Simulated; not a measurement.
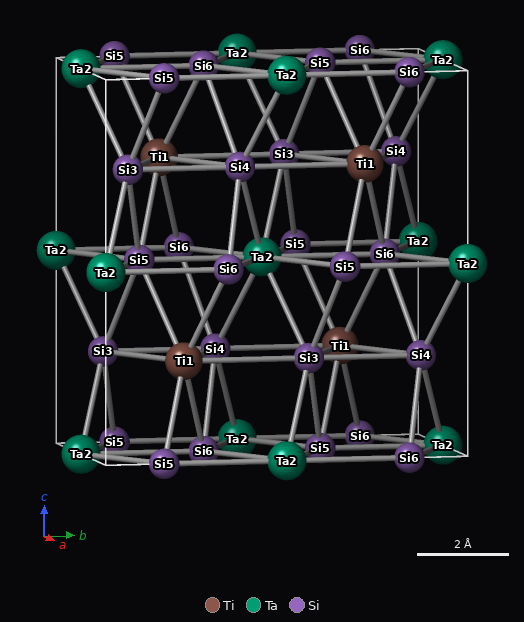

Figure 1. The structure as given in the input (ball-and-stick view of the cell 4 times as large as that of the calculation, set on its symmetry axes, seen slightly off an axis; atoms are numbered from 1 in the order of the input). An atom can appear more than once, as a periodic image.

**Single-point calculation of TaTiSi4**

System: TaTiSi4 (F222, 6 atoms in the cell).
Method: DFT, PBE, plane waves, PAW, Ueff = 3 eV on Ta d, no spin polarisation.

The structure was made by a generator, so it may or may not be a known phase. Figures and captions count atoms from 1; the log counts them from 0 in places.

The input:
```yaml
crystal:
  lattice:
    - [0.0, 4.1110250245, 4.2855259475]
    - [2.3820651513, 0.0, 4.2855259475]
    - [2.3820651513, 4.1110250245, 0.0]
  atoms:
    - { symbol: Ti, position: [0.75, 0.75, 0.75] }
    - { symbol: Ta, position: [0.5, 0.5, 0.5] }
    - { symbol: Si, position: [0.0952737833, 0.4047262167, 0.0952737833] }
    - { symbol: Si, position: [0.4047262167, 0.0952737833, 0.4047262167] }
    - { symbol: Si, position: [0.1610945831, 0.8389054169, 0.1610945831] }
    - { symbol: Si, position: [0.8389054169, 0.1610945831, 0.8389054169] }
basis:
  ecutwfc: 420
kpoints:
  mp_grid: { grid: [10, 10, 10] }
hamiltonian:
  xc: pbe
  hubbard: { sites: [{ species: Ta, l: d, u_eff: 3.0 }], double_counting: amf }
scf:
  occupations: { method: gaussian, width: 0.1 }
  initial_density: { chi_scale: 0.3 }
output:
  forces: true
  eigenvalues: true
  stress: true
```

Hardware: 4 threads of Arm Neoverse V1, 24 GiB of memory available, shared host.

Launched with:
```bash
dft run input.yaml --threads 4 --pin off --max-ram 8192MiB --backend cpu --events-out ev --progress --plain --runs-dir out
```

Output:
```
Ti: projections on atomic orbitals take those of the free atom [Ne] 3s2 3p6 3d2 4s2, of charge +0.00 (hamiltonian.pseudopotentials.projection_atoms); the dataset's partial waves leave at most 4.1e-7 of an orbital's norm unspanned inside its sphere
Ta: projections on atomic orbitals take those of the free atom [Kr 4d10 4f14] 5s2 5p6 5d3 6s2, of charge +0.00 (hamiltonian.pseudopotentials.projection_atoms); the dataset's partial waves leave at most 6.0e-5 of an orbital's norm unspanned inside its sphere
Si: projections on atomic orbitals take those of the free atom [Ne] 3s2 3p2, of charge +0.00 (hamiltonian.pseudopotentials.projection_atoms); the dataset's partial waves leave at most 6.1e-8 of an orbital's norm unspanned inside its sphere
Engine: dft, aarch64-unknown-linux-gnu
Pseudopotentials: kind: paw
Pseudopotential: Ti, paw, valence charge 12, recommended cutoff 420 eV (normal), Ti.paw
Pseudopotential: Ta, paw, valence charge 13, recommended cutoff 420 eV (normal), Ta.paw
Pseudopotential: Si, paw, valence charge 4, recommended cutoff 420 eV (normal), Si.paw
Functional definition: PBE
  parameter kappa = 0.804
  parameter beta = 0.06672455060314922
  exchange = pbe_x(kappa = kappa, mu = beta*pi^2/3)
  correlation = pbe_c(beta = beta)
Crystal: 6 atoms, lattice volume = 83.934 Å³
Basis set: ecut = 420 eV, 1617 PW (Γ), exchange–correlation on 80×72×64 points (8 copies of the dense FFT grid, shifted against one another)
Bands: 27, of which v1, the nominal top of the filled ones, is band 21 counted from 1 (20 counted from 0)
Symmetry: 4 space group operations
Space group: F222 (ITA 22), of the structure as read, at distance tolerance 4.4e-5 Å
k-points: 171 of 1000 (time reversal used)
Non-local potential: Ti, projectors of the file, l = 0: 3, l = 1: 2, l = 2: 3, l = 3: 1
Non-local potential: Ta, projectors of the file, l = 0: 3, l = 1: 2, l = 2: 2, l = 3: 1
Non-local potential: Si, projectors of the file, l = 0: 2, l = 1: 2, l = 2: 2
PAW form: soft (Blöchl's): semilocal exchange-correlation on the pseudo side does not see the compensation charge
PAW one-centre angular grid: Ti, 590 points (default); XC on 64 Gauss nodes
PAW one-centre angular grid: Ta, 590 points (default); XC on 64 Gauss nodes
PAW one-centre angular grid: Si, 110 points (default); XC on 64 Gauss nodes
Initial density: superposition of atomic densities (chi_scale 0.3, normalization cell, long waves kept (reshape's long-wave potential 0.00 eV rms))
Initial wavefunctions: pseudopotential atomic-orbital guess
Functional: x = pbe(κ = 0.804, μ = 0.2195149727645171), c = pbe(β = 0.06672455060314922)
SCF iter   1: F=—  HF=-14979.666636 eV  |F-HF|=—  |Δ(HF+E_count)|=         —  Δρ=6.04e-2  dr2=6.67e0  ethr=3.10e-3  ⟨swp⟩=6.1  Hψ=22616  notcnv=0
preconditioner: auto → Kerker (q_TF=auto, 2.421 Å⁻¹)  [metal: Δε(μ)=0.005 eV  Ē_g=6.654 eV  σ=0.100 eV  W_gap=0.03  n_scr=16 (ndim 8)  ℏωp=20.3 eV  f_vac=0.000  D(μ)=1.61/eV (n_scr^D=12)]
SCF iter   2: F=—  HF=-14978.651362 eV  |F-HF|=—  |Δ(HF+E_count)|=    1.02e0  Δρ=3.60e-2  dr2=1.53e0  ethr=3.10e-3  ⟨swp⟩=3.3  Hψ=10240  notcnv=0  defer=226
SCF iter   3: F=—  HF=-14978.397479 eV  |F-HF|=—  |Δ(HF+E_count)|=   2.54e-1  Δρ=2.00e-2  dr2=6.66e-1  ethr=3.10e-3  ⟨swp⟩=2.8  Hψ=8964  notcnv=0  defer=229
SCF iter   4: F=—  HF=-14978.275644 eV  |F-HF|=—  |Δ(HF+E_count)|=   1.22e-1  Δρ=6.33e-3  dr2=3.63e-2  ethr=1.62e-3  ⟨swp⟩=2.1  Hψ=6073  notcnv=0  defer=227
SCF iter   5: F=—  HF=-14978.262961 eV  |F-HF|=—  |Δ(HF+E_count)|=   1.27e-2  Δρ=8.94e-4  dr2=6.59e-4  ethr=8.86e-5  ⟨swp⟩=2.4  Hψ=8243  notcnv=0  defer=225
SCF iter   6: F=—  HF=-14978.262841 eV  |F-HF|=—  |Δ(HF+E_count)|=   1.20e-4  Δρ=1.93e-4  dr2=3.43e-5  ethr=1.61e-6  ⟨swp⟩=2.1  Hψ=5950  notcnv=0  defer=225
SCF iter   7: F=—  HF=-14978.262838 eV  |F-HF|=—  |Δ(HF+E_count)|=   3.05e-6  Δρ=2.95e-5  dr2=8.18e-7  ethr=8.38e-8  ⟨swp⟩=2.3  Hψ=5856  notcnv=0  defer=225
SCF iter   8: F=-14978.262838 eV  HF=-14978.262838 eV  |F-HF|=2.09e-8  |Δ(HF+E_count)|=   7.84e-8  Δρ=6.27e-6  dr2=3.23e-8  ethr=2.44e-10  ⟨swp⟩=11.2  Hψ=20989  notcnv=0
SCF 1 converged in 8 iterations: F = -14978.262838 eV  dr2 = 3.23e-8
  greatest PAW one-centre occupation: 1.000 electrons in one spin orbital (limit 2), on the Ta atom at site 1 (counted from 0), in its partial waves of l = 0
```

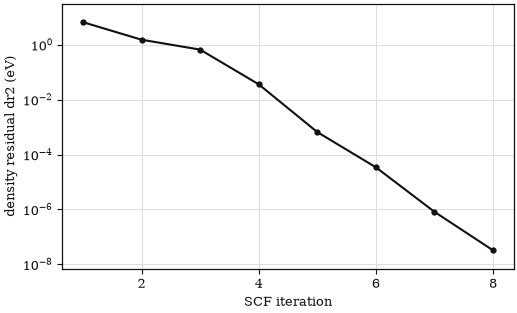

Figure 2. Convergence of the self-consistent field: density residual dr2 against the SCF iteration. The residual falls at every step.

```
SCF converged after 8 iterations
Free energy (F): -14978.262838 eV
Harris-Foulkes:  -14978.262838 eV  (|F-HF|=2.09e-8)
Internal energy: -14978.256624 eV  (E = F + TS)
E sigma→0 (E₀):  -14978.259731 eV
Entropy (-TS):   -0.006214 eV (-1.036 meV/atom)
Fermi energy:    14.336065 eV
--- Per-component energies (eV) ---
  E_band       = -181.443791
  E_kinetic    = 817.064304
  E_local      = -1771.320715  (includes V_loc(G=0)·N_el)
  E_nonlocal   = 124.690115
  E_hartree    = 734.371554
  E_xc         = -545.752875
  E_vxc        = -525.290209  (∫ρ·V_xc dr)
  E_hubbard    = -0.017045  (on-site DFT+U / exact-exchange correction)
  E_vhub       = -0.034088  (the Hubbard potential's part of the band-sum identity)
  E_paw        = -11496.065303  (= ΣΔE_a)
  E_vpaw       = -295.301827  (= ΣTr[D̂ρ^β])
  E_aug_tail   = 0.000301  (compensation charges beyond the density's cutoff)
  E_ewald      = -2841.226960
  E_smearing   = -0.006214  (= −TS)
  E_closure    = -0.000000  (closes the sum)
  Σ components = -14978.262838   (vs F -14978.262838, Δ=0.00e0)
DFT+U double counting: amf (around mean field; hamiltonian.hubbard.double_counting)
--- Forces (eV/Å), atoms counted from 1 ---
  atom   1  Ti     0.00000000     0.00000000     0.00000000
  atom   2  Ta     0.00000000     0.00000000     0.00000000
  atom   3  Si    -0.00000000    -0.00300533     0.00000000
  atom   4  Si     0.00000000     0.00300533     0.00000000
  atom   5  Si     0.00000000    -0.02285184    -0.00000000
  atom   6  Si    -0.00000000     0.02285184    -0.00000000
  max |Σ_I F_I| component: 2.78e-17 eV/Å
--- Stress (GPa, compression-positive) ---
        5.170699       0.000000       0.000000
        0.000000       5.499675       0.000000
        0.000000       0.000000       4.968812
  P = ⅓ Tr σ = 5.2131 GPa (52.131 kbar)
--- Band table (eV; the first three rows and the last of 171) ---
  k-point 0: bands = ["-53.1252", "-42.1605", "-19.7790", "-19.7782", "-19.7250", "-18.5187", "-18.5171", "-18.4311", "1.0698", "6.8870", "8.0131", "8.2960", "8.3626", "9.8952", "9.9267", "11.1554", "11.4690", "11.6913", "12.0104", "12.6382", "12.6968", "16.3199", "16.9961", "17.3884", "17.4141", "17.6827", "18.2483"]
  k-point 1: bands = ["-53.1252", "-42.1605", "-19.7793", "-19.7782", "-19.7258", "-18.5191", "-18.5173", "-18.4314", "1.1844", "6.7813", "7.4364", "8.1701", "8.7384", "9.9792", "10.2281", "10.9666", "11.4887", "11.7850", "12.0924", "12.6178", "12.6770", "16.1917", "17.1789", "17.2602", "17.4811", "17.6939", "18.0247"]
  k-point 2: bands = ["-53.1251", "-42.1605", "-19.7803", "-19.7781", "-19.7281", "-18.5204", "-18.5174", "-18.4323", "1.5209", "6.4477", "6.6873", "8.0973", "8.8533", "9.9184", "10.5790", "10.9149", "11.7453", "11.8515", "12.3932", "12.6658", "12.8729", "15.7939", "16.8863", "17.0449", "17.2856", "17.4623", "17.9818"]
  k-point 170: bands = ["-53.1250", "-42.1604", "-19.7794", "-19.7764", "-19.7291", "-18.5296", "-18.5189", "-18.4294", "2.9083", "3.2305", "8.6144", "8.6652", "8.9056", "8.9083", "10.4057", "10.7560", "11.8595", "12.5334", "12.5687", "12.8415", "14.4168", "14.4611", "17.2619", "17.3858", "17.4363", "17.5372", "17.5512"]
Occupation matrices written to [file]
```

Results in brief:

| quantity | value |
| --- | --- |
| outcome | converged |
| space group (tolerance 0.01 Å) | F222 (22) |
| electrons treated | 41 |
| free energy | −14978.2628 eV |
| Fermi energy | 14.336 eV |
| gap on the k-point mesh | none (metallic) |
| pressure | 5.21 GPa |
| largest force (length of the vector) | 0.023 eV/Å |
| wall time | 15 s (CPU time 57 s) |
| peak memory | 0.87 GiB |

Remarks:

Settings chosen away from the usual ones: scf.initial_density.chi_scale set to 0.3; hamiltonian.hubbard set to {"sites": [{"species": "Ta", "l": "d", "u_eff": 3.0}], "double_counting": "amf"}. Spin–orbit coupling is left out, which matters for Ta. The cell is under a pressure of 5.2 GPa at this level, so it is not at its equilibrium volume.
